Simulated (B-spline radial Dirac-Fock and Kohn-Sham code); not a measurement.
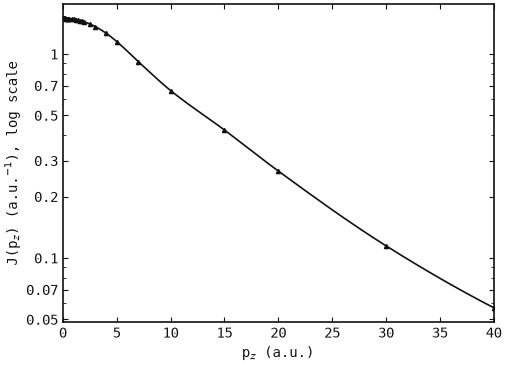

The total Compton profile J(pz). System: the ion Pa⁵²⁺ ([Kr] 4d3). Computed with a B-spline radial code: the impulse approximation on the Dirac–Fock momentum density (average of configuration).

Q: What is the half width at half maximum?

A: About 9.0 a.u.

Q: What is the peak value?

A: J(0) = 1.49 a.u.⁻¹.

Q: What is the area under the whole profile, from −∞ to ∞?

A: 39, the number of electrons.
